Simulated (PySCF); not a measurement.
C$_{7}$H$_{17}$NSi

Input

```
{"job": {"kind": "nmr", "xc": "PBE0", "basis": "pcSseg-1"}, "charge": 0, "multiplicity": 1}
C      1.690954     1.316423    -1.053555
C      1.760165     0.289019    -0.216733
C      2.474249     0.400541     1.096164
C      1.080239    -1.010072    -0.514713
C      1.942698    -2.228048    -0.203649
Si    -0.586343    -1.116263     0.415929
N     -1.396194     0.339467     0.042683
C     -2.733651     0.667268     0.467107
C     -3.443521     1.526388    -0.573053
H      2.141870     2.269637    -0.829951
H      1.186357     1.241722    -2.002866
H      3.371584    -0.217330     1.095813
H      1.832707     0.059681     1.907426
H      2.770512     1.429197     1.288080
H      0.852960    -1.028593    -1.584360
H      1.431334    -3.134543    -0.520321
H      2.896308    -2.175026    -0.729307
H      2.140695    -2.313414     0.861406
H     -0.347281    -1.360658     1.853053
H     -1.393536    -2.228833    -0.097637
H     -0.849133     1.160104    -0.174968
H     -2.725799     1.192909     1.433124
H     -3.270867    -0.272207     0.607152
H     -4.468617     1.722145    -0.269729
H     -3.450365     1.015766    -1.532552
H     -2.928372     2.477336    -0.691580
```

Command:

```sh
OMP_NUM_THREADS=1 python probes_run.py task.json out
```

Geometry: GFN2-xTB.

All numbers below come from PySCF 2.14.0, PBE0/pcSseg-1, SCF density, gas phase, non-relativistic.

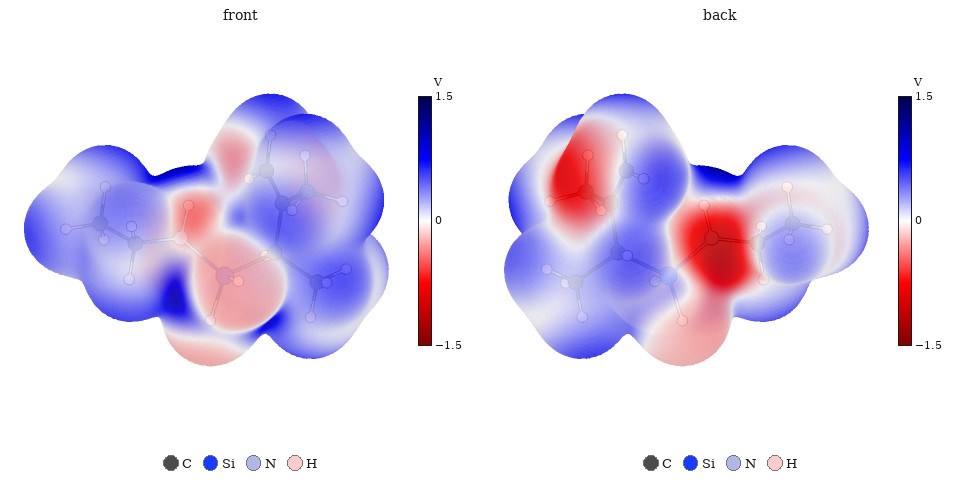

Figure 1. The electrostatic potential painted on the density surface at 0.002 e/bohr³, seen from the front and from behind; the colour scale runs from red (negative) to blue (positive).

Where is the surface potential most negative and most positive?

Answer. The most negative region (about −1.1 V) lies over N7, the most positive (about +1.0 V) over H21. N7 is a likely acceptor of a hydrogen bond.

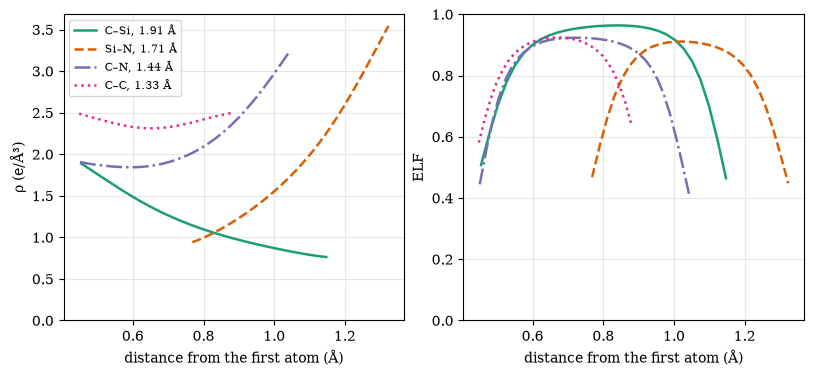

Figure 2. Total electron density and electron localisation function along straight lines between neighbouring atoms. The curves leave out the atomic cores.

What kind of bonding do the profiles show?

Answer. C–Si (1.91 Å): ρ is about 0.91 e/Å³ halfway; the ELF peaks at about 0.95 between the atoms (a shared electron pair).
Si–N (1.71 Å): ρ at the midpoint is about 1.1 e/Å³; the ELF peaks at about 0.90 between the atoms (a polar covalent bond).
C–N (1.44 Å): ρ is about 1.9 e/Å³ halfway; the ELF peaks at about 0.90 between the atoms (a covalent bond).
C–C (1.33 Å): the density is about 2.3 e/Å³ at the midpoint; the ELF peaks at about 0.90 between the atoms (a short, multiple covalent bond).

Timing: the PBE0/pcSseg-1 NMR shielding run behind this (26 atoms in its input) needed 2.1 min on one thread of Arm Neoverse N1, with a peak memory of 1.2 GiB. The host was shared with other jobs.
